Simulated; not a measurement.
# Ti2Cd: a trial structure relaxed, part 2 of 3

Aim: relax Ti2Cd from this start, fluorite type (Fm-3m, No. 225), and see where it ends.

DFT PBE, scalar-relativistic, plane waves, PAW. Earlier steps stand in the parts before.

### Step 4. Full relaxation (candidate A)

The input, input.yaml:

```yaml
crystal:
  lattice:
    - [0.0, 3.193208518, 3.193208518]
    - [3.193208518, 0.0, 3.193208518]
    - [3.193208518, 3.193208518, 0.0]
  atoms:
    - { symbol: Ti, position: [0.25, 0.25, 0.25] }
    - { symbol: Ti, position: [0.75, 0.75, 0.75] }
    - { symbol: Cd, position: [0.0, 0.0, 0.0] }
basis:
  ecutwfc: 420
kpoints:
  mp_grid: { grid: [12, 12, 12] }
hamiltonian:
  xc: pbe
scf:
  occupations: { method: gaussian, width: 0.1 }
output:
  forces: true
  stress: true
  eigenvalues: true
  write_density: true
  write_potential: true
  elf: true
  volumetric_format: npy
relax:
  adjacent_minimum: "off"
  f_tol: 0.01
  max_steps: 80
  cell: { stress_tol: 0.05 }
```

Launch:

```
dft run input.yaml --threads 1 --pin off --max-ram 2560MiB --backend cpu --events-out ev --progress --plain --runs-dir out
```

Log:

```text
Warning: RAYON_NUM_THREADS=1 ignored (pool sized by the plan → 1); use --threads N
Engine: dft, x86_64-unknown-linux-gnu
Pseudopotentials: kind: paw
Pseudopotential: Ti, paw, valence charge 12, recommended cutoff 420 eV (normal), Ti.paw
Pseudopotential: Cd, paw, valence charge 20, recommended cutoff 420 eV (normal), Cd.paw
Functional definition: PBE
  parameter kappa = 0.804
  parameter beta = 0.06672455060314922
  exchange = pbe_x(kappa = kappa, mu = beta*pi^2/3)
  correlation = pbe_c(beta = beta)
Crystal: 3 atoms, lattice volume = 65.120 Å³
Basis set: ecut = 420 eV, 1243 PW (Γ), exchange–correlation on 64×64×64 points (8 copies of the dense FFT grid, shifted against one another)
Bands: 27, of which v1, the nominal top of the filled ones, is band 22 counted from 1 (21 counted from 0)
Symmetry: 48 space group operations
Space group: Fm-3m (ITA 225), of the structure as read, at distance tolerance 4.0e-5 Å
k-points: 72 of 1728
Non-local potential: Ti, projectors of the file, l = 0: 3, l = 1: 2, l = 2: 3, l = 3: 1
Non-local potential: Cd, projectors of the file, l = 0: 3, l = 1: 2, l = 2: 2, l = 3: 1
PAW form: soft (Blöchl's): semilocal exchange-correlation on the pseudo side does not see the compensation charge
PAW one-centre angular grid: Ti, 590 points (default); XC on 64 Gauss nodes
PAW one-centre angular grid: Cd, 590 points (default); XC on 64 Gauss nodes
Initial density: superposition of atomic densities (neutral atoms: chi_scale 0, normalization atom), corrected by the library's trained network
Initial wavefunctions: pseudopotential atomic-orbital guess
Functional: x = pbe(κ = 0.804, μ = 0.2195149727645171), c = pbe(β = 0.06672455060314922)
SCF iter   1: F=—  HF=-13251.732261 eV  |F-HF|=—  |Δ(HF+E_count)|=         —  Δρ=3.10e-3  dr2=5.36e-3  ethr=1.77e-3  ⟨swp⟩=4.2  Hψ=6595  notcnv=0
preconditioner: auto → Kerker (q_TF=auto, 2.556 Å⁻¹)  [metal: Δε(μ)=0.023 eV  Ē_g=6.230 eV  σ=0.100 eV  W_gap=0.13  n_scr=14 (ndim 8)  ℏωp=20.6 eV  f_vac=0.000  D(μ)=5.13/eV (n_scr^D=58)]
SCF iter   2: F=—  HF=-13251.733154 eV  |F-HF|=—  |Δ(HF+E_count)|=   8.93e-4  Δρ=1.81e-3  dr2=2.46e-3  ethr=1.22e-5  ⟨swp⟩=2.0  Hψ=2910  notcnv=0
SCF iter   3: F=—  HF=-13251.733323 eV  |F-HF|=—  |Δ(HF+E_count)|=   1.70e-4  Δρ=5.41e-4  dr2=3.90e-4  ethr=5.58e-6  ⟨swp⟩=2.0  Hψ=2153  notcnv=0
SCF iter   4: F=—  HF=-13251.733223 eV  |F-HF|=—  |Δ(HF+E_count)|=   1.00e-4  Δρ=1.98e-4  dr2=4.06e-5  ethr=8.86e-7  ⟨swp⟩=2.0  Hψ=2239  notcnv=0
SCF iter   5: F=—  HF=-13251.733220 eV  |F-HF|=—  |Δ(HF+E_count)|=   2.75e-6  Δρ=6.35e-5  dr2=3.02e-6  ethr=9.22e-8  ⟨swp⟩=2.0  Hψ=2346  notcnv=0
SCF iter   6: F=—  HF=-13251.733221 eV  |F-HF|=—  |Δ(HF+E_count)|=   9.02e-7  Δρ=2.60e-5  dr2=6.35e-7  ethr=6.87e-9  ⟨swp⟩=3.0  Hψ=3311  notcnv=0
SCF iter   7: F=-13251.733221 eV  HF=-13251.733221 eV  |F-HF|=3.07e-9  |Δ(HF+E_count)|=   1.63e-8  Δρ=9.43e-6  dr2=4.12e-8  ethr=2.27e-10  ⟨swp⟩=5.9  Hψ=11388  notcnv=0
SCF 1 converged in 7 iterations: F = -13251.733221 eV  dr2 = 4.12e-8
relax step   1: F+E_penalty+E_count = -13251.73322098 eV  Δ(F+E_penalty+E_count) = +0.000e0 eV  max|allowed force component| = 7.710e-18 eV/Å  Δτ_max = 0.0000 Å  P = +0.116 GPa  Ω = 65.120 Å³  (7 SCF iters, dr2 threshold 1.00e-7 eV, accepted)
Crystal: 3 atoms, lattice volume = 65.296 Å³
Initial density: handed on by an earlier stage of this run
Initial wavefunctions: those handed on with the density
iter 1 solved again at ethr=6.82e-8 eV; its pass at ethr=3.10e-3 eV (dr2=3.00e-5 eV) is discarded
SCF iter   1: F=—  HF=-13251.733208 eV  |F-HF|=—  |Δ(HF+E_count)|=         —  Δρ=2.27e-4  dr2=4.80e-5  ethr=6.82e-8  ⟨swp⟩=2.0  Hψ=9598  notcnv=0
preconditioner: auto → Kerker (q_TF=auto, 2.555 Å⁻¹)  [metal: Δε(μ)=0.025 eV  Ē_g=6.235 eV  σ=0.100 eV  W_gap=0.14  n_scr=14 (ndim 8)  ℏωp=20.6 eV  f_vac=0.000  D(μ)=5.18/eV (n_scr^D=58)]
SCF iter   2: F=—  HF=-13251.733199 eV  |F-HF|=—  |Δ(HF+E_count)|=   9.05e-6  Δρ=8.99e-5  dr2=8.48e-6  ethr=6.82e-8  ⟨swp⟩=2.0  Hψ=2391  notcnv=0
SCF iter   3: F=—  HF=-13251.733197 eV  |F-HF|=—  |Δ(HF+E_count)|=   2.46e-6  Δρ=3.44e-5  dr2=9.90e-7  ethr=1.93e-8  ⟨swp⟩=2.0  Hψ=2397  notcnv=0
SCF iter   4: F=—  HF=-13251.733197 eV  |F-HF|=—  |Δ(HF+E_count)|=   2.13e-7  Δρ=8.32e-6  dr2=3.53e-8  ethr=2.25e-9  ⟨swp⟩=2.0  Hψ=2608  notcnv=0
iter 5 did not close the SCF: its close was put off for the readings that it lacked (scf_convergence_deferred on its scf_iter line)
SCF iter   5: F=-13251.733197 eV  HF=-13251.733197 eV  |F-HF|=2.76e-9  |Δ(HF+E_count)|=   1.84e-9  Δρ=2.68e-6  dr2=6.49e-9  ethr=8.03e-11  ⟨swp⟩=2.0  Hψ=3011  notcnv=0
SCF iter   6: F=-13251.733197 eV  HF=-13251.733197 eV  |F-HF|=1.40e-10  |Δ(HF+E_count)|=  1.56e-10  Δρ=1.12e-6  dr2=1.42e-9  ethr=1.48e-11  ⟨swp⟩=4.8  Hψ=9478  notcnv=0
SCF 2 converged in 6 iterations: F = -13251.733197 eV  dr2 = 1.42e-9
relax step   2: F+E_penalty+E_count = -13251.73319670 eV  Δ(F+E_penalty+E_count) = +2.429e-5 eV  max|allowed force component| = 3.547e-17 eV/Å  Δτ_max = 0.0000 Å  P = -0.099 GPa  Ω = 65.296 Å³  energy of the carried Pulay correction = -3.364e-5 eV  (6 SCF iters, dr2 threshold 3.38e-8 eV, accepted)
Crystal: 3 atoms, lattice volume = 65.215 Å³
iter 1 solved again at ethr=1.44e-8 eV; its pass at ethr=3.10e-3 eV (dr2=6.35e-6 eV) is discarded
SCF iter   1: F=—  HF=-13251.733238 eV  |F-HF|=—  |Δ(HF+E_count)|=         —  Δρ=1.05e-4  dr2=1.02e-5  ethr=1.44e-8  ⟨swp⟩=2.0  Hψ=9594  notcnv=0
preconditioner: auto → Kerker (q_TF=auto, 2.555 Å⁻¹)  [metal: Δε(μ)=0.026 eV  Ē_g=6.231 eV  σ=0.100 eV  W_gap=0.14  n_scr=14 (ndim 8)  ℏωp=20.6 eV  f_vac=0.000  D(μ)=5.16/eV (n_scr^D=58)]
SCF iter   2: F=—  HF=-13251.733238 eV  |F-HF|=—  |Δ(HF+E_count)|=   3.20e-7  Δρ=4.08e-5  dr2=1.77e-6  ethr=1.44e-8  ⟨swp⟩=2.0  Hψ=2444  notcnv=0
SCF iter   3: F=—  HF=-13251.733237 eV  |F-HF|=—  |Δ(HF+E_count)|=   5.14e-7  Δρ=1.55e-5  dr2=2.03e-7  ethr=4.02e-9  ⟨swp⟩=2.0  Hψ=2455  notcnv=0
iter 4 did not close the SCF: its close was put off for the readings that it lacked (scf_convergence_deferred on its scf_iter line)
SCF iter   4: F=-13251.733237 eV  HF=-13251.733237 eV  |F-HF|=1.57e-9  |Δ(HF+E_count)|=   4.84e-8  Δρ=3.59e-6  dr2=5.73e-9  ethr=4.61e-10  ⟨swp⟩=2.0  Hψ=2605  notcnv=0
iter 5 did not close the SCF: its close was put off for the readings that it lacked (scf_convergence_deferred on its scf_iter line)
SCF iter   5: F=-13251.733237 eV  HF=-13251.733237 eV  |F-HF|=3.89e-10  |Δ(HF+E_count)|=  1.82e-11  Δρ=1.01e-6  dr2=7.59e-10  ethr=1.30e-11  ⟨swp⟩=2.0  Hψ=3087  notcnv=0
SCF iter   6: F=-13251.733237 eV  HF=-13251.733237 eV  |F-HF|=3.64e-12  |Δ(HF+E_count)|=  3.64e-11  Δρ=3.76e-7  dr2=1.33e-10  ethr=1.72e-12  ⟨swp⟩=3.7  Hψ=9027  notcnv=0
SCF 3 converged in 6 iterations: F = -13251.733237 eV  dr2 = 1.33e-10
relax step   3: F+E_penalty+E_count = -13251.73323736 eV  Δ(F+E_penalty+E_count) = -4.066e-5 eV  max|allowed force component| = 4.626e-17 eV/Å  Δτ_max = 0.0000 Å  P = -0.000 GPa  Ω = 65.215 Å³  energy of the carried Pulay correction = -1.817e-5 eV  (6 SCF iters, dr2 threshold 2.44e-8 eV, accepted)
Initial wavefunctions: pseudopotential atomic-orbital guess (no wavefunctions were taken with the density)
iter 1 solved again at ethr=9.24e-8 eV; its pass at ethr=3.10e-3 eV (dr2=4.07e-5 eV) is discarded
SCF iter   1: F=—  HF=-13251.733189 eV  |F-HF|=—  |Δ(HF+E_count)|=         —  Δρ=1.27e-4  dr2=2.18e-7  ethr=9.24e-8  ⟨swp⟩=3.0  Hψ=11682  notcnv=0
preconditioner: auto → Kerker (q_TF=auto, 2.555 Å⁻¹)  [metal: Δε(μ)=0.026 eV  Ē_g=6.234 eV  σ=0.100 eV  W_gap=0.14  n_scr=14 (ndim 8)  ℏωp=20.6 eV  f_vac=0.000  D(μ)=5.17/eV (n_scr^D=58)]
SCF iter   2: F=—  HF=-13251.733237 eV  |F-HF|=—  |Δ(HF+E_count)|=   4.82e-5  Δρ=6.43e-5  dr2=5.58e-8  ethr=4.95e-10  ⟨swp⟩=2.0  Hψ=2275  notcnv=0
SCF iter   3: F=—  HF=-13251.733254 eV  |F-HF|=—  |Δ(HF+E_count)|=   1.71e-5  Δρ=9.60e-7  dr2=3.33e-10  ethr=1.27e-10  ⟨swp⟩=2.0  Hψ=2129  notcnv=0
iter 4 did not close the SCF: its close was put off for the readings that it lacked (scf_convergence_deferred on its scf_iter line)
SCF iter   4: F=-13251.733254 eV  HF=-13251.733254 eV  |F-HF|=1.09e-11  |Δ(HF+E_count)|=  8.80e-10  Δρ=2.08e-7  dr2=1.24e-11  ethr=1.00e-12  ⟨swp⟩=2.2  Hψ=3040  notcnv=0
iter 5 did not close the SCF: its close was put off for the readings that it lacked (scf_convergence_deferred on its scf_iter line)
SCF iter   5: F=-13251.733254 eV  HF=-13251.733254 eV  |F-HF|=7.28e-12  |Δ(HF+E_count)|=  1.09e-11  Δρ=5.44e-8  dr2=1.95e-12  ethr=1.00e-12  ⟨swp⟩=1.0  Hψ=1944  notcnv=0
iter 6 did not close the SCF: its close was put off for the readings that it lacked (scf_convergence_deferred on its scf_iter line)
SCF iter   6: F=-13251.733254 eV  HF=-13251.733254 eV  |F-HF|=0.00e0  |Δ(HF+E_count)|=  3.64e-12  Δρ=1.64e-8  dr2=1.29e-13  ethr=1.00e-12  ⟨swp⟩=1.0  Hψ=1944  notcnv=0
iter 7 did not close the SCF: its close was put off for the readings that it lacked (scf_convergence_deferred on its scf_iter line)
SCF iter   7: F=-13251.733254 eV  HF=-13251.733254 eV  |F-HF|=5.46e-12  |Δ(HF+E_count)|=  3.64e-12  Δρ=5.66e-9  dr2=3.05e-14  ethr=1.00e-12  ⟨swp⟩=1.0  Hψ=1944  notcnv=0
SCF iter   8: F=-13251.733254 eV  HF=-13251.733254 eV  |F-HF|=1.82e-12  |Δ(HF+E_count)|=  1.82e-12  Δρ=1.60e-9  dr2=3.92e-15  ethr=1.00e-12  ⟨swp⟩=2.2  Hψ=5508  notcnv=0
SCF 4 converged in 8 iterations: F = -13251.733254 eV  dr2 = 3.92e-15
relax step   4: F+E_penalty+E_count = -13251.73325434 eV  Δ(F+E_penalty+E_count) = -1.698e-5 eV  max|allowed force component| = 5.705e-17 eV/Å  Δτ_max = 0.0000 Å  P = -0.000 GPa  Ω = 65.215 Å³  stress off target by 4.06e-4 GPa  SCF on the basis re-selected at this cell (its energy is not comparable with the rows above)  (8 SCF iters)
basis re-selected at this cell: Δ(F+E_penalty+E_count) = -1.698e-5 eV, ΔP = -0.000 GPa vs the last step (what re-selecting the basis moved, of the pressure what is left beyond the Pulay correction that the steps carried, after the strain that the cell walked since its last selection, with what the two solves' SCF thresholds leave and, on support functions, any second-order correction that the steps lacked; it is no measure of the basis error at this ecutwfc). This SCF's stress stands 4.06e-4 GPa from its target on what of the cell is left free (relax.cell.stress_tol is 5.00e-2 GPa) and its largest allowed force component is 5.71e-17 eV/Å (relax.f_tol is 1.00e-2 eV/Å): within both
SCF converged after 8 iterations
Free energy (F): -13251.733254 eV
Harris-Foulkes:  -13251.733254 eV  (|F-HF|=1.82e-12)
Internal energy: -13251.707426 eV  (E = F + TS)
E sigma→0 (E₀):  -13251.720340 eV
Entropy (-TS):   -0.025828 eV (-8.609 meV/atom)
Fermi energy:    11.281448 eV
--- Per-component energies (eV) ---
  E_band       = -823.116492
  E_kinetic    = 1044.908788
  E_local      = -5471.020575  (includes V_loc(G=0)·N_el)
  E_nonlocal   = 47.731060
  E_hartree    = 2446.918304
  E_xc         = -370.896895
  E_vxc        = -464.556753  (∫ρ·V_xc dr)
  E_paw        = -6173.809870  (= ΣΔE_a)
  E_vpaw       = -874.015876  (= ΣTr[D̂ρ^β])
  E_aug_tail   = 0.000253  (compensation charges beyond the density's cutoff)
  E_ewald      = -4775.538492
  E_smearing   = -0.025828  (= −TS)
  E_closure    = 0.000000  (closes the sum)
  Σ components = -13251.733254   (vs F -13251.733254, Δ=0.00e0)
--- Forces (eV/Å), atoms counted from 1 ---
  atom   1  Ti     0.00000000     0.00000000    -0.00000000
  atom   2  Ti    -0.00000000    -0.00000000    -0.00000000
  atom   3  Cd    -0.00000000     0.00000000     0.00000000
  max |Σ_I F_I| component: 2.54e-17 eV/Å
--- Stress (GPa, compression-positive) ---
       -0.000406      -0.000000      -0.000000
       -0.000000      -0.000406      -0.000000
       -0.000000      -0.000000      -0.000406
  P = ⅓ Tr σ = -0.0004 GPa (-0.004 kbar)
--- Band table (eV; the first three rows and the last of 72) ---
  k-point 0: bands = ["-91.4046", "-52.4307", "-52.4307", "-52.4307", "-45.8198", "-45.7820", "-22.1120", "-22.1120", "-22.1120", "-21.9974", "-21.9974", "-21.9974", "2.5883", "2.5883", "2.5883", "2.7095", "2.7095", "4.6403", "10.1075", "10.1075", "10.1075", "10.9252", "10.9252", "13.3513", "13.3513", "13.3513", "13.9204"]
  k-point 1: bands = ["-91.4046", "-52.4308", "-52.4307", "-52.4307", "-45.8191", "-45.7826", "-22.1101", "-22.1101", "-22.1101", "-21.9999", "-21.9994", "-21.9994", "2.5852", "2.5887", "2.5887", "2.7118", "2.7118", "4.7221", "10.0502", "10.1442", "10.1442", "10.9497", "10.9497", "13.2750", "13.3149", "13.3149", "13.8141"]
  k-point 2: bands = ["-91.4046", "-52.4308", "-52.4307", "-52.4307", "-45.8171", "-45.7845", "-22.1046", "-22.1045", "-22.1045", "-22.0071", "-22.0053", "-22.0053", "2.5758", "2.5897", "2.5897", "2.7184", "2.7184", "4.9645", "9.8801", "10.2479", "10.2479", "11.0270", "11.0270", "13.0692", "13.2060", "13.2060", "13.5336"]
  k-point 71: bands = ["-91.4046", "-52.4310", "-52.4310", "-52.4308", "-45.8003", "-45.8003", "-22.1367", "-22.1327", "-22.0561", "-22.0561", "-21.9814", "-21.9791", "2.5417", "2.5417", "2.6197", "2.7103", "2.7871", "7.3657", "9.4956", "9.4956", "10.6511", "11.4628", "11.4628", "11.6118", "12.5267", "12.5267", "12.8486"]
--- Relaxed structure (3 steps of the walk, 3 accepted, 1 SCFs on fresh bases) ---
  F+E_penalty+E_count = -13251.73325434 eV   max|allowed force component| = 5.705e-17 eV/Å   (the final SCF, on the basis selected at the relaxed cell)
  cell:  # Å, volume = 65.2151 Å³
    - [-8.598440305511308e-35, 3.19476778498241, 3.19476778498241]
    - [3.19476778498241, -1.1146126321959105e-34, 3.19476778498241]
    - [3.19476778498241, 3.19476778498241, 2.547686016447794e-35]
  atoms:
    - { symbol: Ti, position: [0.25, 0.25, 0.25] }
    - { symbol: Ti, position: [0.75, 0.75, 0.75] }
    - { symbol: Cd, position: [-6.437085246258689e-35, 5.768246173294437e-35, 2.98556149790892e-35] }
```

It took 36 s on 1 thread of AMD EPYC 7R43 (Zen 3), shared host; peak memory 0.48 GiB.

Relaxation path:

| step | E - E(step 1) (eV/cell) | largest force component (eV/Å) | pressure (GPa) | volume (Å³) |
| --- | --- | --- | --- | --- |
| 1 | 0.0000 | 0.0000 | 0.12 | 65.12 |
| 2 | 0.0000 | 0.0000 | -0.10 | 65.30 |
| 3 | 0.0000 | 0.0000 | 0.00 | 65.22 |
| 4 | 0.0000 | 0.0000 | 0.00 | 65.22 |

Step 1 is the start. Step 4 repeats the geometry before it on a plane-wave basis chosen anew for that cell, so its energy need not be comparable with the rows above.

Lengths and angles in the start's conventional setting:

|  | before | after | change |
| --- | --- | --- | --- |
| a (Å) | 6.386 | 6.390 | 0.0 % |
| b (Å) | 6.386 | 6.390 | 0.0 % |
| c (Å) | 6.386 | 6.390 | 0.0 % |
| volume (Å³/atom) | 21.71 | 21.74 | +0.1 % |
| shortest distance (Å) | 2.765 | 2.767 | 0.0 % |
| space group (0.01 Å) | Fm-3m | Fm-3m | same |

The run keeps the 48 symmetry operations of the start, so it could not have lowered the symmetry.

Axes a, b and c in the maps are those of this run's conventional cell (a, b, c = 6.390, 6.390, 6.390 Å).

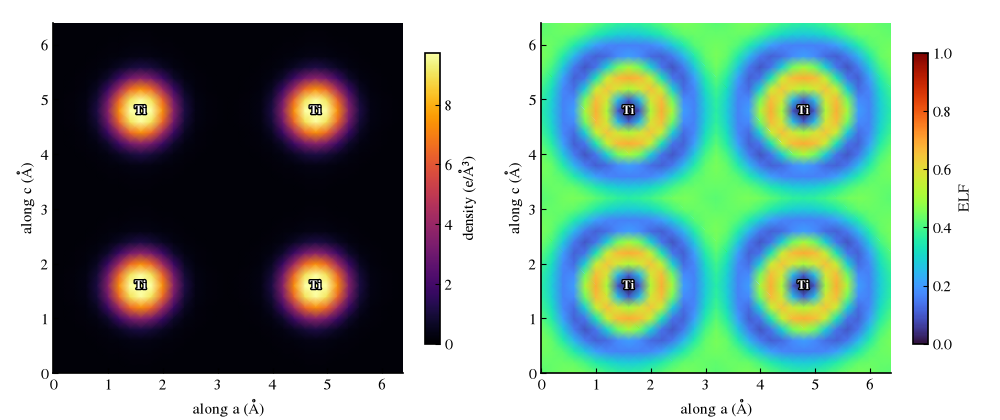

Density (left) and ELF (right) in a lattice plane of the grid's cell (edges 6.39 and 6.39 Å, at 0.250 of the third edge), which holds Ti. Only atoms in the plane are labelled. Both are smooth fields of the valence electrons: close to the nuclei they are not physical.

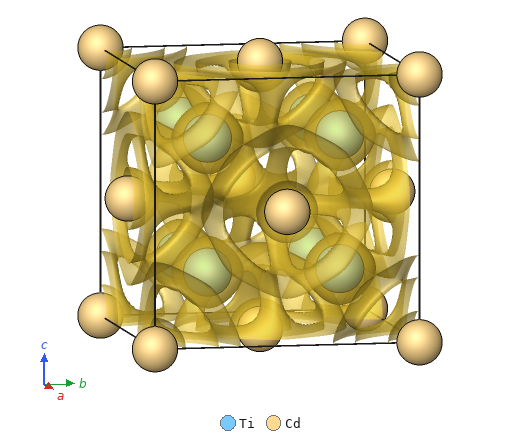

Surface of ELF = 0.40, drawn in one cell.

Maxima of ELF outside the ion cores: 0.46 between the atoms, 1.8 Å from Cd.

### Step 5. Stability test: the unmoved cell on a coarse mesh (candidate A)

The input, input.yaml:

```yaml
crystal:
  lattice:
    - [-3.194767785, 0.0, -3.194767785]
    - [-3.194767785, -3.194767785, 0.0]
    - [-6.38953557, 3.194767785, 3.194767785]
  atoms:
    - { symbol: Ti, position: [0.625, 0.625, 0.125] }
    - { symbol: Ti, position: [0.125, 0.125, 0.625] }
    - { symbol: Ti, position: [0.875, 0.875, 0.375] }
    - { symbol: Ti, position: [0.375, 0.375, 0.875] }
    - { symbol: Cd, position: [0.5, 0.5, 0.5] }
    - { symbol: Cd, position: [1.0, 1.0, 0.0] }
basis:
  ecutwfc: 420
kpoints:
  mp_grid: { grid: [6, 6, 6] }
hamiltonian:
  xc: pbe
scf:
  occupations: { method: gaussian, width: 0.1 }
output:
  forces: true
  stress: true
  eigenvalues: true
```

Launch:

```
dft run input.yaml --threads 1 --pin off --max-ram 2560MiB --backend cpu --events-out ev --progress --plain --runs-dir out
```

Log, shortened:

```text
Warning: RAYON_NUM_THREADS=1 ignored (pool sized by the plan → 1); use --threads N
[...]
[... 4 set-up lines as earlier in the session ...]
[...]
Crystal: 6 atoms, lattice volume = 130.430 Å³
[...]
  atom   3  Ti     0.00384006    -0.00384006    -0.00384006
  atom   4  Ti     0.00384006    -0.00384006    -0.00384006
  atom   5  Cd    -0.00000000    -0.00000000    -0.00000000
  atom   6  Cd    -0.00000000    -0.00000000     0.00000000
[...]
--- Stress (GPa, compression-positive) ---
        0.019844      -0.012436      -0.012436
       -0.012436       0.019844       0.012436
       -0.012436       0.012436       0.019844
  P = ⅓ Tr σ = 0.0198 GPa (0.198 kbar)
--- Band table (eV; the first three rows and the last of 32) ---
[...]
```

Run time: 14 s. Hardware: 1 thread of AMD EPYC 7R43 (Zen 3), shared host; peak memory 0.53 GiB.

The cell is 2 times the relaxed one, so that distortions of longer period can show.

(Part 2 of 3 ends here.)
